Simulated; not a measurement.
Run report: BPH5O2F, geometry relaxation (part 1 of 2)

- system: BPH5O2F
- method: RKS PBE0/def2-SVP

The input holds or restrains some coordinates. It belongs to a series of runs on one base structure; here: pulled along the bonds that form and break, towards end A. Figures and captions count atoms from 1; the log counts them from 0 in places.

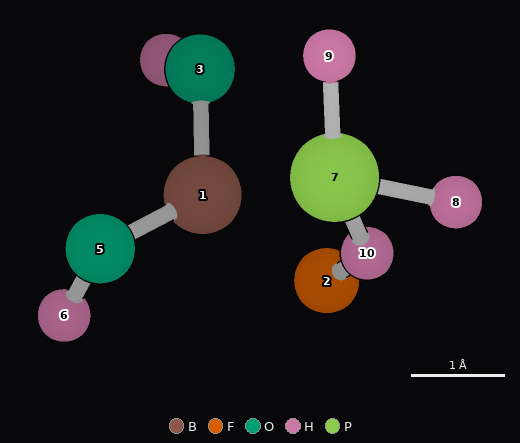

The input geometry (ball-and-stick view, seen at a tilt; atoms are numbered from 1 in the order of the input). Bond lengths as drawn: B–O 1.41 Å, F–H 1.07 Å, H–O 1.01 Å and H–P 1.41 to 1.42 Å.

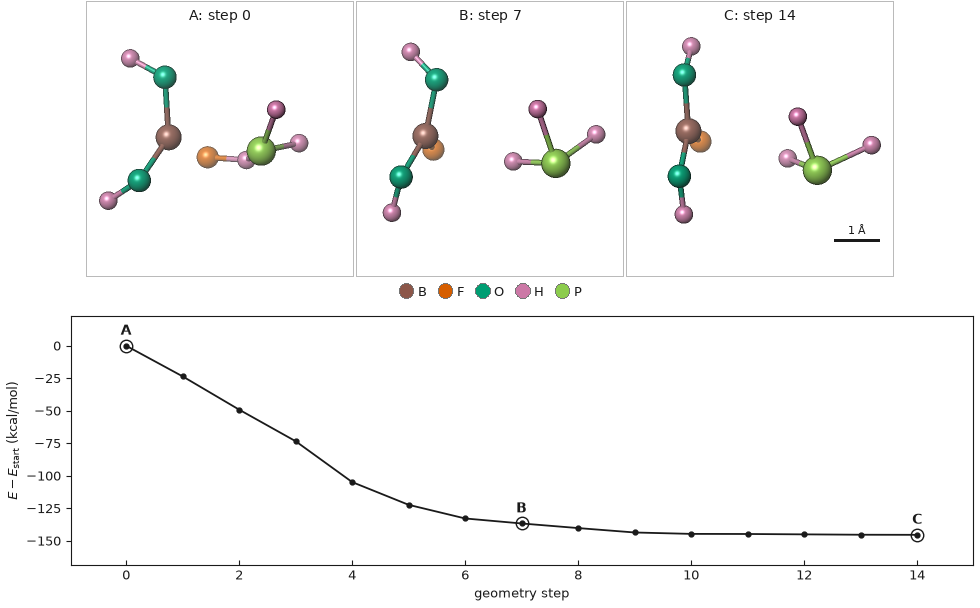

Frames of the restrained relaxation (ball-and-stick view, seen at a tilt) above the curves, on which the letters mark them (the first geometry is step 0 here and step 1 in the log).

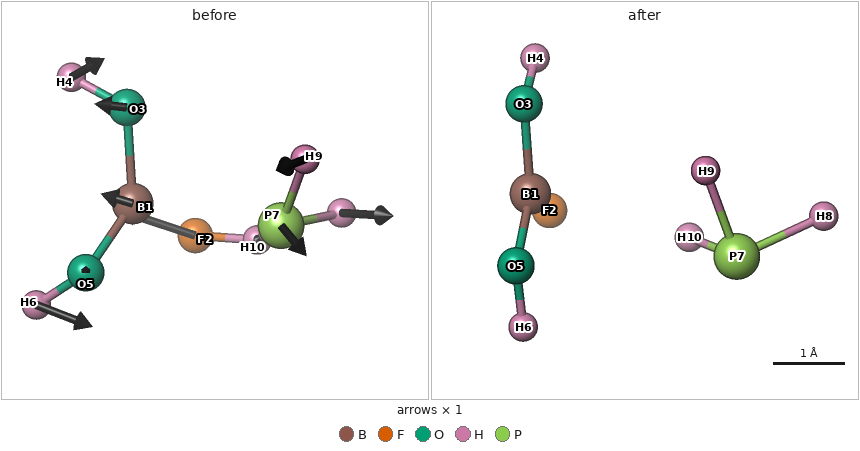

Before (left) and after (right) the restrained relaxation, at one scale (ball-and-stick view, seen at a tilt). The black arrows give the displacements, at true length. F2 moves most after the best rigid fit: 1.13 Å. By element the largest moves are F 1.13 Å, H 0.95 Å, P 0.57 Å, B 0.48 Å, O 0.47 Å. Among the contacts that change: F2–H10 1.067 → 2.131 Å, B1–F2 1.670 → 1.336 Å, B1–O3 1.410 → 1.352 Å, O3–H4 1.010 → 0.961 Å. Bonds break: F2–H10 (1.07 → 2.13 Å). Among the angles that change: H9–P7–H10 146.6° → 93.2°, H8–P7–H10 53.5° → 93.2°, H8–P7–H9 109.4° → 93.5°. Over 14 geometry steps the energy falls by 145.4 kcal/mol. The largest force component goes from 6 to 0.58 eV/Å. (Atoms are counted from 1 in the order of the input.)

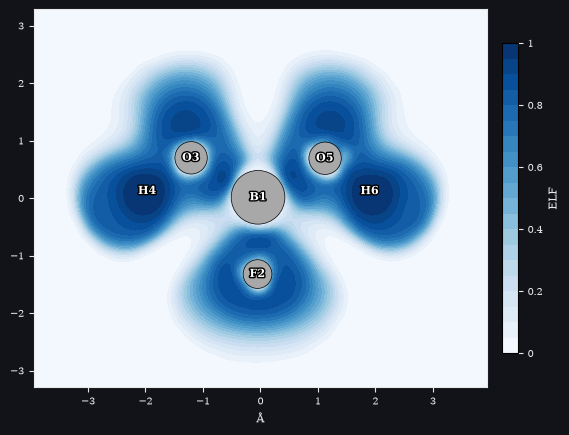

ELF on the plane of atoms F2, B1 and O5. Grey discs, where drawn, cover atomic cores. B–F (1.34 Å): the ELF peaks at about 0.90 between the atoms (a shared but strongly polarised pair). O–H (0.96 Å): the ELF climbs to about 1 towards the hydrogen, as it does in any bond to H; a covalent bond by its length.

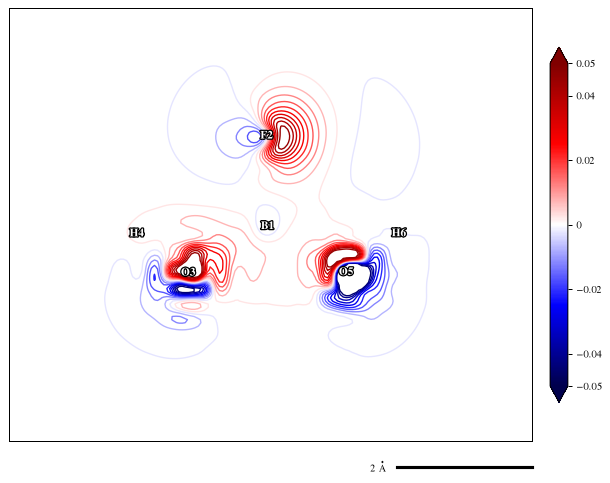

One frontier orbital on the plane of atoms O3, B1 and O5 (values in Å⁻³ᐟ²; the overall sign is arbitrary). The HOMO−1, at −9.53 eV.

The input and output of the run follow.

The input
```yaml
crystal:
  periodic: [false, false, false]
  atoms:
    - { symbol: B, position_ang: [0.0, 0.0, 0.0] }
    - { symbol: F, position_ang: [0.0, 0.0, 1.67] }
    - { symbol: O, position_ang: [1.2211, 0.0, -0.705] }
    - { symbol: H, position_ang: [1.5209, -0.9519, -0.8599] }
    - { symbol: O, position_ang: [-1.2211, 0.0, -0.705] }
    - { symbol: H, position_ang: [-1.7308, -0.8467, -0.4965] }
    - { symbol: P, position_ang: [0.0991, 2.0949, 0.6969] }
    - { symbol: H, position_ang: [0.6595, 2.1347, 2.001] }
    - { symbol: H, position_ang: [0.9104, 2.8515, -0.1895] }
    - { symbol: H, position_ang: [0.0504, 1.0661, 1.6663] }
basis:
  gaussian: { orbitals: def2-SVP }
hamiltonian:
  xc: pbe0
relax:
  f_tol: 0.15
  max_steps: 25
  restrain:
    - { distance: [0, 6], at: 3.11, k: 30.0 }
    - { distance: [9, 1], at: 2.12, k: 30.0 }
    - { distance: [0, 1], at: 1.32, k: 30.0 }
    - { distance: [9, 6], at: 1.42, k: 30.0 }
output:
  orbitals: {}
```

Run as:
```bash
dft run input.yaml --threads 2 --pin off --max-ram 3072MiB --backend cpu --events-out ev --progress --plain --runs-dir out
```

The program's output
```
The last accepted step is kept in [file] (removed where the run ends without a failure and the disk answers)
Engine: dft, aarch64-unknown-linux-gnu
Functional definition: PBE0
  parameter a = 0.25
  parameter kappa = 0.804
  parameter beta = 0.06672455060314922
  exchange = (1 - a)*pbe_x(kappa = kappa, mu = beta*pi^2/3) + a*exact_x
  correlation = pbe_c(beta = beta)
1042 factors; integrals over basis functions are off by at most 3.5e-4 eV
mean field evaluation 1: about -16828.6288 eV, gradient 6.0e1 eV
mean field evaluation 2: about -16819.1729 eV, gradient 9.4e1 eV
mean field evaluation 4: about -16835.0786 eV, gradient 4.1e0 eV
mean field evaluation 8: about -16835.1550 eV, gradient 1.2e-1 eV
mean field evaluation 16: about -16835.1550 eV, gradient 3.8e-5 eV
mean field -16835.15503410 eV, -618.6805362252 hartree, gradient 3.8e-5 eV, S^2 0.000000; 0 other end points of the search recorded, 0 dependent functions left out
the calculation of the forces begins
reference -16835.15505793 eV, -618.6805371010 hartree; 25, 25 occupied and 74, 74 virtual orbitals, 1042 factors
relax step   1: F+E_penalty+E_count = -16835.15503410 eV  Δ(F+E_penalty+E_count) = +0.000e0 eV  max|allowed force component| = 6.039e0 eV/Å  E_restraint = 30.61074313 eV  max|allowed force component, restraints' pulls added| = 3.639e1 eV/Å  Δτ_max = 0.0000 Å  (28 SCF iters, accepted)
  distance B 0 - P 6 = 2.2100 Å
  distance H 9 - F 1 = 1.0673 Å
  distance B 0 - F 1 = 1.6700 Å
  distance H 9 - P 6 = 1.4144 Å
these checks for a lower state are left out or cut short: starts, cluster_reference, orbital_swaps, neighbouring_geometries, increment
1042 factors; integrals over basis functions are off by at most 4.1e-4 eV
mean field -16836.17642509 eV, -618.7180716518 hartree, gradient 2.0e-5 eV, S^2 0.000000; 0 other end points of the search recorded, 0 dependent functions left out
[... from here on the field's lines of each further geometry are left out, up to the last ...]
relax step   2: F+E_penalty+E_count = -16836.17642509 eV  Δ(F+E_penalty+E_count) = -1.021e0 eV  max|allowed force component| = 3.749e0 eV/Å  E_restraint = 16.02192707 eV  max|allowed force component, restraints' pulls added| = 2.620e1 eV/Å  Δτ_max = 0.1948 Å  (35 SCF iters, accepted)
relax step   3: F+E_penalty+E_count = -16837.28564110 eV  Δ(F+E_penalty+E_count) = -1.109e0 eV  max|allowed force component| = 3.399e0 eV/Å  E_restraint = 5.77905514 eV  max|allowed force component, restraints' pulls added| = 1.572e1 eV/Å  Δτ_max = 0.1949 Å  (35 SCF iters, accepted)
relax step   4: F+E_penalty+E_count = -16838.33854400 eV  Δ(F+E_penalty+E_count) = -1.053e0 eV  max|allowed force component| = 2.261e0 eV/Å  E_restraint = 0.90107741 eV  max|allowed force component, restraints' pulls added| = 7.002e0 eV/Å  Δτ_max = 0.1948 Å  (28 SCF iters, accepted)
relax step   5: F+E_penalty+E_count = -16839.70044027 eV  Δ(F+E_penalty+E_count) = -1.362e0 eV  max|allowed force component| = 1.844e0 eV/Å  E_restraint = 0.04066629 eV  max|allowed force component, restraints' pulls added| = 1.909e0 eV/Å  Δτ_max = 0.1932 Å  (35 SCF iters, accepted)
relax step   6: F+E_penalty+E_count = -16840.45943522 eV  Δ(F+E_penalty+E_count) = -7.590e-1 eV  max|allowed force component| = 1.296e0 eV/Å  E_restraint = 0.03265035 eV  max|allowed force component, restraints' pulls added| = 2.106e0 eV/Å  Δτ_max = 0.1923 Å  (27 SCF iters, accepted)
relax step   7: F+E_penalty+E_count = -16840.91405550 eV  Δ(F+E_penalty+E_count) = -4.546e-1 eV  max|allowed force component| = 9.751e-1 eV/Å  E_restraint = 0.02578252 eV  max|allowed force component, restraints' pulls added| = 1.213e0 eV/Å  Δτ_max = 0.1952 Å  (27 SCF iters, accepted)
relax step   8: F+E_penalty+E_count = -16841.08111388 eV  Δ(F+E_penalty+E_count) = -1.671e-1 eV  max|allowed force component| = 6.306e-1 eV/Å  E_restraint = 0.01859693 eV  max|allowed force component, restraints' pulls added| = 7.276e-1 eV/Å  Δτ_max = 0.1999 Å  (29 SCF iters, accepted)
relax step   9: F+E_penalty+E_count = -16841.23461359 eV  Δ(F+E_penalty+E_count) = -1.535e-1 eV  max|allowed force component| = 6.158e-1 eV/Å  E_restraint = 0.01204523 eV  max|allowed force component, restraints' pulls added| = 5.763e-1 eV/Å  Δτ_max = 0.2000 Å  (28 SCF iters, accepted)
relax step  10: F+E_penalty+E_count = -16841.38155758 eV  Δ(F+E_penalty+E_count) = -1.469e-1 eV  max|allowed force component| = 5.943e-1 eV/Å  E_restraint = 0.00953224 eV  max|allowed force component, restraints' pulls added| = 5.465e-1 eV/Å  Δτ_max = 0.2000 Å  (28 SCF iters, accepted)
relax step  11: F+E_penalty+E_count = -16841.42843163 eV  Δ(F+E_penalty+E_count) = -4.687e-2 eV  max|allowed force component| = 5.625e-1 eV/Å  E_restraint = 0.01224845 eV  max|allowed force component, restraints' pulls added| = 4.732e-1 eV/Å  Δτ_max = 0.1996 Å  (28 SCF iters, accepted)
relax step  12: F+E_penalty+E_count = -16841.43186139 eV  Δ(F+E_penalty+E_count) = -3.430e-3 eV  max|allowed force component| = 7.892e-1 eV/Å  E_restraint = 0.00674446 eV  max|allowed force component, restraints' pulls added| = 4.906e-1 eV/Å  Δτ_max = 0.2000 Å  (27 SCF iters, accepted)
relax step  13: F+E_penalty+E_count = -16841.44430083 eV  Δ(F+E_penalty+E_count) = -1.244e-2 eV  max|allowed force component| = 5.429e-1 eV/Å  E_restraint = 0.00651622 eV  max|allowed force component, restraints' pulls added| = 4.176e-1 eV/Å  Δτ_max = 0.0532 Å  (29 SCF iters, accepted)
relax step  14: F+E_penalty+E_count = -16841.45659665 eV  Δ(F+E_penalty+E_count) = -1.230e-2 eV  max|allowed force component| = 4.840e-1 eV/Å  E_restraint = 0.00704772 eV  max|allowed force component, restraints' pulls added| = 2.901e-1 eV/Å  Δτ_max = 0.1617 Å  (29 SCF iters, accepted)
the calculation of the forces begins
reference -16841.45987235 eV, -618.9122347574 hartree; 25, 25 occupied and 74, 74 virtual orbitals, 1042 factors
relax step  15: F+E_penalty+E_count = -16841.45984892 eV  Δ(F+E_penalty+E_count) = -3.252e-3 eV  max|allowed force component| = 5.806e-1 eV/Å  E_restraint = 0.00631367 eV  max|allowed force component, restraints' pulls added| = 5.622e-2 eV/Å  Δτ_max = 0.0708 Å  (29 SCF iters, accepted)
  distance B 0 - P 6 = 3.1172 Å
  distance H 9 - F 1 = 2.1305 Å
  distance B 0 - F 1 = 1.3357 Å
  distance H 9 - P 6 = 1.4237 Å
1042 factors; integrals over basis functions are off by at most 7.2e-4 eV
mean field evaluation 128: about -16841.4598 eV, gradient 3.1e-2 eV
mean field -16841.45984892 eV, -618.9122338961 hartree, gradient 9.1e-6 eV, S^2 0.000000; 1 other end points of the search recorded, 0 dependent functions left out
the calculation of the forces begins
reference -16841.45987235 eV, -618.9122347574 hartree; 25, 25 occupied and 74, 74 virtual orbitals, 1042 factors
Total energy: -16841.45987235 eV, -618.9122347574 hartree
Atom 0 at     0.024655    -0.432638    -0.212207 Å, force     0.022598    -0.071385    -0.580631 eV/Å
Atom 1 at     0.061569    -0.918118     1.031553 Å, force     0.006408    -0.455810     0.377786 eV/Å
Atom 2 at     1.149177    -0.400505    -0.962464 Å, force    -0.038869     0.001290     0.001209 eV/Å
Atom 3 at     1.913281    -0.746936    -0.493411 Å, force     0.015609    -0.008834     0.010155 eV/Å
Atom 4 at    -1.134660     0.012326    -0.741416 Å, force     0.001578    -0.013517    -0.004220 eV/Å
Atom 5 at    -1.873850    -0.034730    -0.127990 Å, force     0.003385     0.005312     0.002550 eV/Å
Atom 6 at    -0.197518     2.408873     1.049973 Å, force    -0.037705     0.337546     0.071000 eV/Å
Atom 7 at     0.722684     3.079798     1.914057 Å, force    -0.003118     0.001061     0.001101 eV/Å
Atom 8 at     0.761795     2.249053     0.007376 Å, force     0.004953     0.023936    -0.002262 eV/Å
Atom 9 at     0.082368     1.131476     1.612830 Å, force     0.025160     0.180402     0.123311 eV/Å
Dipole moment:     0.181427    -0.200643     0.284040 e Å
```

Timing: the PBE0/def2-SVP relaxation behind this (10 atoms in its input) took 34 s (wall time) on 2 threads of Arm Neoverse V2, with a peak memory of 0.2 GiB. The host was shared, so the time is rough. The program was a development build.
